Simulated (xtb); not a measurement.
**C2H5ClOSi (SMILES O[SiH]1CC1Cl): a chain of runs**

Wanted: an optimisation with harmonic vibrations (singlet C2H5ClOSi, GFN2-xTB), then the energy (doublet C2H5ClOSi+, GFN2-xTB), then an optimisation with harmonic vibrations (doublet C2H5ClOSi+, GFN2-xTB), then a single-point energy (singlet C2H5ClOSi, GFN2-xTB), then charged excitations (singlet C2H5ClOSi, GFN2-xTB) of C2H5ClOSi. 

Program for the calculation: xtb 6.7.1.

**1. The molecule**

The species is C2H5ClOSi (10 atoms), meant as a singlet with charge 0. As SMILES, `O[SiH]1CC1Cl`. The shape is that of a GFN2-xTB optimisation. This is one conformer, not always the lowest. The run starts from this shape.

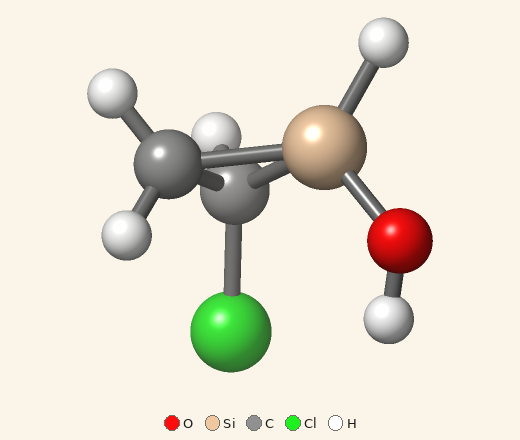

Viewed from a chosen angle; oxygen red, silicon light orange, carbon grey, chlorine green, hydrogen white.

**2. An optimisation with harmonic vibrations at GFN2-xTB (run 1)**

Contents of coord:

```
$coord
     -3.858877438270      0.178730296867     -1.314512389551  o
     -1.186785800787     -1.254626968662     -0.953329035351  si
      0.875169962837     -0.659117575008      1.880428672093  c
      1.797961024014      0.674821199104     -0.544619069117  c
      1.642852303705      4.026930782533     -0.477760558828  cl
     -4.027365419541      1.945680915176     -0.976667152990  h
     -1.288755422472     -3.562870738108     -2.381924191046  h
      0.234137066841      0.586703269913      3.370817872062  h
      2.162300220842     -2.064941530901      2.617705319615  h
      3.649363502832      0.128709246348     -1.220158364148  h
$end
```

Started as:

```console
$ xtb coord --ohess tight --chrg 0 > out.txt
```

The log of the run, shortened:

```text
* xtb version 6.7.1
[...]
          :  # basis functions                  37          :
[...]
          :  # electrons                        30          :
[...]
          :  Hamiltonian                  GFN2-xTB          :
[...]
          :  net charge                          0          :
          :  unpaired electrons                  0          :
[...]
   *** convergence criteria satisfied after 14 iterations ***
[...]
   *** GEOMETRY OPTIMIZATION CONVERGED AFTER 1 ITERATIONS ***
[...]
   *** convergence criteria satisfied after 3 iterations ***
[...]
         ::                     SUMMARY                     ::
         :::::::::::::::::::::::::::::::::::::::::::::::::::::
         :: total energy             -17.163304370552 Eh    ::
         :: gradient norm              0.000565123568 Eh/a0 ::
         :: HOMO-LUMO gap              4.192651217997 eV    ::
         ::.................................................::
         :: SCC energy               -17.302477743036 Eh    ::
         :: -> isotropic ES            0.042246014003 Eh    ::
         :: -> anisotropic ES         -0.000551790118 Eh    ::
         :: -> anisotropic XC          0.004916688955 Eh    ::
         :: -> dispersion             -0.006313517574 Eh    ::
         :: repulsion energy           0.139173372485 Eh    ::
         :: add. restraining           0.000000000000 Eh    ::
         :: total charge              -0.000000000000 e     ::
         :::::::::::::::::::::::::::::::::::::::::::::::::::::
[...]
        15        2.0000           -0.3559578              -9.6861 (HOMO)
        16                         -0.2018808              -5.4935 (LUMO)
[...]
     #   Z          covCN         q      C6AA      α(0)
     1   8 o        1.576    -0.440    21.694     6.285
     2  14 si       3.477     0.501   101.553    19.557
     3   6 c        3.713    -0.167    23.897     6.985
     4   6 c        3.662    -0.042    21.616     6.670
     5  17 cl       0.925    -0.250   107.077    15.831
     6   1 h        0.810     0.329     0.638     1.254
     7   1 h        0.924    -0.035     3.743     3.025
     8   1 h        0.925     0.047     2.353     2.399
     9   1 h        0.925     0.031     2.577     2.510
    10   1 h        0.925     0.026     2.640     2.541
[...]
molecular dipole:
                 x           y           z       tot (Debye)
 q only:       -0.638      -0.899      -0.102
   full:       -0.260      -0.583       0.036       1.625
molecular quadrupole (traceless):
[...]
 projected vibrational frequencies (cm⁻¹)
eigval :       -0.00    -0.00    -0.00     0.00     0.00     0.00
eigval :       86.56   184.19   235.65   276.22   323.41   457.06
eigval :      571.25   598.26   677.47   700.63   754.33   805.01
eigval :      934.12   953.82  1037.28  1079.95  1098.32  1203.92
eigval :     1426.91  2477.17  3021.76  3054.38  3065.71  3624.85
 reduced masses (amu)
   1: 13.02   2: 21.24   3: 28.59   4: 22.55   5: 29.11   6: 21.47   7: 20.88   8: 15.00
   9: 11.29  10: 14.32  11: 14.83  12:  4.07  13:  8.11  14:  8.32  15:  6.71  16: 13.92
[...]
         ::                  THERMODYNAMIC                  ::
         :::::::::::::::::::::::::::::::::::::::::::::::::::::
         :: total free energy         -17.128898655975 Eh   ::
         ::.................................................::
         :: total energy              -17.163304370569 Eh   ::
         :: zero point energy           0.065265492414 Eh   ::
         :: G(RRHO) w/o ZPVE           -0.030859777819 Eh   ::
         :: G(RRHO) contrib.            0.034405714594 Eh   ::
         :::::::::::::::::::::::::::::::::::::::::::::::::::::
[...]
          | TOTAL ENERGY              -17.163304370569 Eh   |
          | TOTAL ENTHALPY            -17.090367963871 Eh   |
          | TOTAL FREE ENERGY         -17.128898655975 Eh   |
          | GRADIENT NORM               0.000564977701 Eh/α |
[...]
```

Standard error:

```text
normal termination of xtb
```

It took 0.25 s on 1 thread of Intel Xeon 6975P-C (Granite Rapids), shared host.

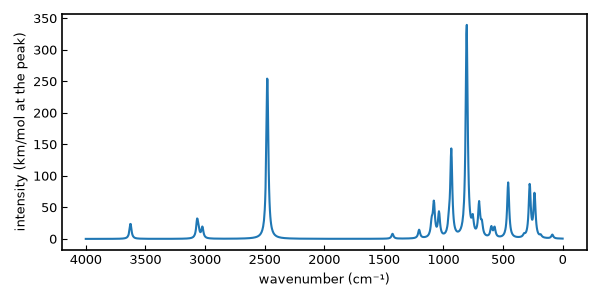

Harmonic infrared spectrum, unscaled, lines broadened by 10 cm⁻¹.

**3. The doublet cation: a single-point energy at GFN2-xTB (run 2)**

Contents of mol.coord:

```
$coord
     -3.858877438270      0.178730296867     -1.314512389551  o
     -1.186785800787     -1.254626968662     -0.953329035351  si
      0.875169962837     -0.659117575008      1.880428672093  c
      1.797961024014      0.674821199104     -0.544619069117  c
      1.642852303705      4.026930782533     -0.477760558828  cl
     -4.027365419541      1.945680915176     -0.976667152990  h
     -1.288755422472     -3.562870738108     -2.381924191046  h
      0.234137066841      0.586703269913      3.370817872062  h
      2.162300220842     -2.064941530901      2.617705319615  h
      3.649363502832      0.128709246348     -1.220158364148  h
$end
```

Started as:

```console
$ xtb mol.coord --scc --gfn2 -c 1 -u 1 > xtb.out
```

The log of the run, shortened:

```text
* xtb version 6.7.1
[...]
          :  # basis functions                  37          :
[...]
          :  # electrons                        29          :
[...]
          :  Hamiltonian                  GFN2-xTB          :
[...]
          :  net charge                          1          :
          :  unpaired electrons                  1          :
[...]
   *** convergence criteria satisfied after 16 iterations ***
[...]
         ::                     SUMMARY                     ::
         :::::::::::::::::::::::::::::::::::::::::::::::::::::
         :: total energy             -16.699042177064 Eh    ::
         :: gradient norm              0.101206835235 Eh/a0 ::
         :: HOMO-LUMO gap              4.426967054018 eV    ::
         ::.................................................::
         :: SCC energy               -16.838215549549 Eh    ::
         :: -> isotropic ES            0.128177882543 Eh    ::
         :: -> anisotropic ES         -0.012313943128 Eh    ::
         :: -> anisotropic XC         -0.000858428092 Eh    ::
         :: -> dispersion             -0.005411612392 Eh    ::
         :: repulsion energy           0.139173372485 Eh    ::
         :: add. restraining           0.000000000000 Eh    ::
         :: total charge               1.000000000000 e     ::
         :::::::::::::::::::::::::::::::::::::::::::::::::::::
[...]
        15        1.0000           -0.5734205             -15.6036 (HOMO)
        16                         -0.4107325             -11.1766 (LUMO)
[...]
     #   Z          covCN         q      C6AA      α(0)
     1   8 o        1.576    -0.351    19.964     6.029
     2  14 si       3.477     0.619    98.594    19.270
     3   6 c        3.713    -0.144    23.428     6.916
     4   6 c        3.662    -0.014    21.096     6.589
     5  17 cl       0.925     0.020    98.580    15.190
     6   1 h        0.810     0.382     0.519     1.131
     7   1 h        0.924     0.075     2.031     2.229
     8   1 h        0.925     0.138     1.476     1.900
     9   1 h        0.925     0.136     1.488     1.908
    10   1 h        0.925     0.138     1.475     1.899
[...]
          | TOTAL ENERGY              -16.699042177064 Eh   |
          | GRADIENT NORM               0.101206835235 Eh/α |
          | HOMO-LUMO GAP               4.426967054018 eV   |
           -------------------------------------------------
[...]
```

Standard error:

```text
normal termination of xtb
```

Wall time 0.029 s (1 thread of Intel Xeon 6975P-C (Granite Rapids), shared host).

**4. The doublet cation: an optimisation with harmonic vibrations at GFN2-xTB (run 3)**

mol.coord is that of step 3.

Started as:

```console
$ xtb mol.coord --chrg 1 --uhf 1 --ohess tight --gfn 2 > mol.out
```

The log of the run, shortened:

```text
* xtb version 6.7.1
[...]
          :  # basis functions                  37          :
[...]
          :  # electrons                        29          :
[...]
          :  Hamiltonian                  GFN2-xTB          :
[...]
          :  net charge                          1          :
          :  unpaired electrons                  1          :
[...]
   *** convergence criteria satisfied after 16 iterations ***
[...]
   *** GEOMETRY OPTIMIZATION CONVERGED AFTER 24 ITERATIONS ***
[...]
   *** convergence criteria satisfied after 3 iterations ***
[...]
         ::                     SUMMARY                     ::
         :::::::::::::::::::::::::::::::::::::::::::::::::::::
         :: total energy             -16.719591623070 Eh    ::
         :: gradient norm              0.000236217648 Eh/a0 ::
         :: HOMO-LUMO gap              1.863419219097 eV    ::
         ::.................................................::
         :: SCC energy               -16.860512174347 Eh    ::
         :: -> isotropic ES            0.121452989829 Eh    ::
         :: -> anisotropic ES         -0.014879776050 Eh    ::
         :: -> anisotropic XC         -0.002336716055 Eh    ::
         :: -> dispersion             -0.006070270586 Eh    ::
         :: repulsion energy           0.140920551277 Eh    ::
         :: add. restraining           0.000000000000 Eh    ::
         :: total charge               1.000000000000 e     ::
         :::::::::::::::::::::::::::::::::::::::::::::::::::::
[...]
        15        1.0000           -0.5067076             -13.7882 (HOMO)
        16                         -0.4382289             -11.9248 (LUMO)
[...]
molecular dipole:
                 x           y           z       tot (Debye)
 q only:       -0.996      -0.711      -0.083
   full:       -0.616      -0.172      -0.121       1.653
molecular quadrupole (traceless):
[...]
          | TOTAL ENERGY              -16.719591623111 Eh   |
          | TOTAL ENTHALPY            -16.648211973495 Eh   |
          | TOTAL FREE ENERGY         -16.689127558489 Eh   |
          | GRADIENT NORM               0.000235945211 Eh/α |
[...]
```

Standard error:

```text
normal termination of xtb
```

Run time: 0.35 s. Hardware: 1 thread of Intel Xeon 6975P-C (Granite Rapids), shared host.

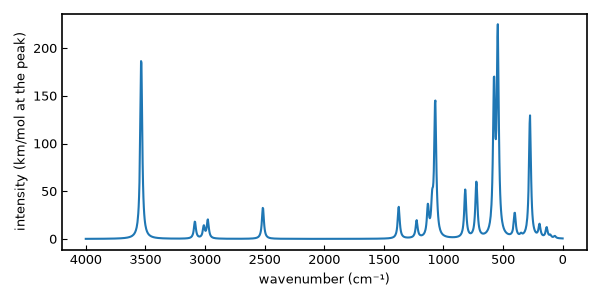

Harmonic infrared spectrum, unscaled, lines broadened by 10 cm⁻¹.

**5. The energy at GFN2-xTB (run 4)**

Contents of mol.coord:

```
$coord
     -3.833498416416      0.251484752665     -1.410737243817  o
     -1.520813790576     -1.490294713664     -0.722536783751  si
      0.921657225502     -0.518975485606      1.715909115683  c
      2.388557129743      0.893311333633     -0.191996174262  c
      1.976710218142      4.012814528382     -0.631773237985  cl
     -4.743269264594      1.677131935605     -0.755795963544  h
     -1.301775635471     -3.456989383345     -2.578228940872  h
      0.169432844334      0.677901452687      3.216559528509  h
      1.995021664290     -2.072216976481      2.530626739793  h
      3.947978025046      0.025832556124     -1.172045937015  h
$end
```

Started as:

```console
$ xtb mol.coord --scc --gfn 2 --parallel 1 > out.txt 2> xtb.err
```

The log of the run, shortened:

```text
* xtb version 6.7.1
[...]
          :  # basis functions                  37          :
[...]
          :  # electrons                        30          :
[...]
          :  Hamiltonian                  GFN2-xTB          :
[...]
          :  net charge                          0          :
          :  unpaired electrons                  0          :
[...]
   *** convergence criteria satisfied after 16 iterations ***
[...]
         ::                     SUMMARY                     ::
         :::::::::::::::::::::::::::::::::::::::::::::::::::::
         :: total energy             -17.116219192675 Eh    ::
         :: gradient norm              0.073802431129 Eh/a0 ::
         :: HOMO-LUMO gap              1.647235237977 eV    ::
         ::.................................................::
         :: SCC energy               -17.257140082912 Eh    ::
         :: -> isotropic ES            0.038751831205 Eh    ::
         :: -> anisotropic ES         -0.000943087330 Eh    ::
         :: -> anisotropic XC          0.003466861448 Eh    ::
         :: -> dispersion             -0.007026515081 Eh    ::
         :: repulsion energy           0.140920890237 Eh    ::
         :: add. restraining           0.000000000000 Eh    ::
         :: total charge               0.000000000000 e     ::
         :::::::::::::::::::::::::::::::::::::::::::::::::::::
[...]
        15        2.0000           -0.2874194              -7.8211 (HOMO)
        16                         -0.2268847              -6.1738 (LUMO)
[...]
     #   Z          covCN         q      C6AA      α(0)
     1   8 o        1.576    -0.424    21.371     6.238
     2  14 si       2.934     0.440   173.962    28.871
     3   6 c        3.723    -0.124    22.992     6.848
     4   6 c        3.158    -0.057    29.093     8.818
     5  17 cl       0.914    -0.233   106.510    15.789
     6   1 h        0.806     0.327     0.644     1.261
     7   1 h        0.925    -0.020     3.426     2.895
     8   1 h        0.924     0.051     2.312     2.378
     9   1 h        0.925     0.037     2.487     2.466
    10   1 h        0.926     0.003     3.007     2.712
[...]
          | TOTAL ENERGY              -17.116219192675 Eh   |
          | GRADIENT NORM               0.073802431129 Eh/α |
          | HOMO-LUMO GAP               1.647235237977 eV   |
           -------------------------------------------------
[...]
```

Standard error:

```text
normal termination of xtb
```

It took 0.029 s on 1 thread of Intel Xeon 6975P-C (Granite Rapids), shared host.

**6. Charged excitations at GFN2-xTB (run 5)**

Contents of mol.coord:

```
$coord
     -3.858877438270      0.178730296867     -1.314512389551  o
     -1.186785800787     -1.254626968662     -0.953329035351  si
      0.875169962837     -0.659117575008      1.880428672093  c
      1.797961024014      0.674821199104     -0.544619069117  c
      1.642852303705      4.026930782533     -0.477760558828  cl
     -4.027365419541      1.945680915176     -0.976667152990  h
     -1.288755422472     -3.562870738108     -2.381924191046  h
      0.234137066841      0.586703269913      3.370817872062  h
      2.162300220842     -2.064941530901      2.617705319615  h
      3.649363502832      0.128709246348     -1.220158364148  h
$end
```

Started as:

```console
$ xtb mol.coord --uhf 0 --gfn 2 --vipea > out.txt
```

The log of the run, shortened:

```text
* xtb version 6.7.1
[...]
          :  # basis functions                  37          :
[...]
          :  # electrons                        30          :
[...]
          :  Hamiltonian                  GFN2-xTB          :
[...]
          :  net charge                          0          :
          :  unpaired electrons                  0          :
[...]
   *** convergence criteria satisfied after 14 iterations ***
[...]
         ::                     SUMMARY                     ::
         :::::::::::::::::::::::::::::::::::::::::::::::::::::
         :: total energy             -17.163304369553 Eh    ::
         :: gradient norm              0.000566573730 Eh/a0 ::
         :: HOMO-LUMO gap              4.192617727359 eV    ::
         ::.................................................::
         :: SCC energy               -17.302477742038 Eh    ::
         :: -> isotropic ES            0.042246400994 Eh    ::
         :: -> anisotropic ES         -0.000552657376 Eh    ::
         :: -> anisotropic XC          0.004916921153 Eh    ::
         :: -> dispersion             -0.006313513945 Eh    ::
         :: repulsion energy           0.139173372485 Eh    ::
         :: add. restraining           0.000000000000 Eh    ::
         :: total charge               0.000000000000 e     ::
         :::::::::::::::::::::::::::::::::::::::::::::::::::::
[...]
        16        1.0000            0.0093010               0.2531 (HOMO)
        17                          0.0416526               1.1334 (LUMO)
[...]
     #   Z          covCN         q      C6AA      α(0)
     1   8 o        1.576    -0.526    23.505     6.542
     2  14 si       3.477     0.281   107.398    20.112
     3   6 c        3.713    -0.153    23.608     6.942
     4   6 c        3.662    -0.054    21.829     6.702
     5  17 cl       0.925    -0.451   113.998    16.334
     6   1 h        0.810     0.254     0.875     1.469
     7   1 h        0.924    -0.139     7.156     4.183
     8   1 h        0.925    -0.051     4.122     3.175
     9   1 h        0.925    -0.083     4.994     3.495
    10   1 h        0.925    -0.078     4.845     3.442
[...]
          | TOTAL ENERGY              -17.258217896413 Eh   |
          | GRADIENT NORM               0.098656172338 Eh/α |
          | HOMO-LUMO GAP               0.880331835751 eV   |
           -------------------------------------------------
[...]
```

Standard error:

```text
normal termination of xtb
```

Wall time 0.037 s (1 thread of Intel Xeon 6975P-C (Granite Rapids), shared host).

**7. What came out**

| quantity | value |
| --- | --- |
| run 1, GFN2-xTB: total energy at the end | -17.16330 Eh |
| run 1, GFN2-xTB: dipole moment | 1.62 D |
| run 1, GFN2-xTB: HOMO energy | -9.69 eV |
| run 1, GFN2-xTB: LUMO energy | -5.49 eV |
| run 1, GFN2-xTB: HOMO–LUMO gap | 4.19 eV |
| run 1, GFN2-xTB: dispersion energy | -16.58 kJ/mol |
| run 1, GFN2-xTB: mean polarisability (D4 model) | 67.1 bohr³ |
| run 1, GFN2-xTB: lowest harmonic wavenumber | 87 cm⁻¹ |
| run 1, GFN2-xTB: highest harmonic wavenumber | 3625 cm⁻¹ |
| run 1, GFN2-xTB: zero-point energy | 171.4 kJ/mol |
| doublet cation, run 2: total energy | -16.69904 Eh |
| doublet cation, run 2: HOMO energy (partly filled) | -15.60 eV |
| doublet cation, run 2: LUMO energy | -11.18 eV |
| doublet cation, run 2: dispersion energy | -14.21 kJ/mol |
| doublet cation, run 2: mean polarisability (D4 model) | 63.1 bohr³ |
| doublet cation, run 3: total energy at the end | -16.71959 Eh |
| doublet cation, run 3: HOMO energy (partly filled) | -13.79 eV |
| doublet cation, run 3: LUMO energy | -11.92 eV |
| doublet cation, run 3: dispersion energy | -15.94 kJ/mol |
| doublet cation, run 3: mean polarisability (D4 model) | 74.1 bohr³ |
| doublet cation, run 3: lowest harmonic wavenumber | 65 cm⁻¹ |
| doublet cation, run 3: highest harmonic wavenumber | 3535 cm⁻¹ |
| doublet cation, run 3: zero-point energy | 164.8 kJ/mol |
| run 4, GFN2-xTB: total energy | -17.11622 Eh |
| run 4, GFN2-xTB: dipole moment | 3.13 D |
| run 4, GFN2-xTB: HOMO energy | -7.82 eV |
| adiabatic ionisation energy (to the doublet cation, no zero-point term) | 12.074 eV |

No empirical shift is applied, and without it xTB methods put this difference several eV too high. The adiabatic ionisation energy (to the doublet cation, no zero-point term) is 12.07 eV (1165 kJ/mol). The second species lost a bond as it relaxed, so this leads to another structure. All 24 modes (run 1, GFN2-xTB) are real, so the shape is a minimum at this level. Mulliken charges (doublet cation, run 2) run from -0.35 on O1 to +0.62 on Si2. All 24 modes (doublet cation, run 3) are real, so the shape is a minimum at this level.
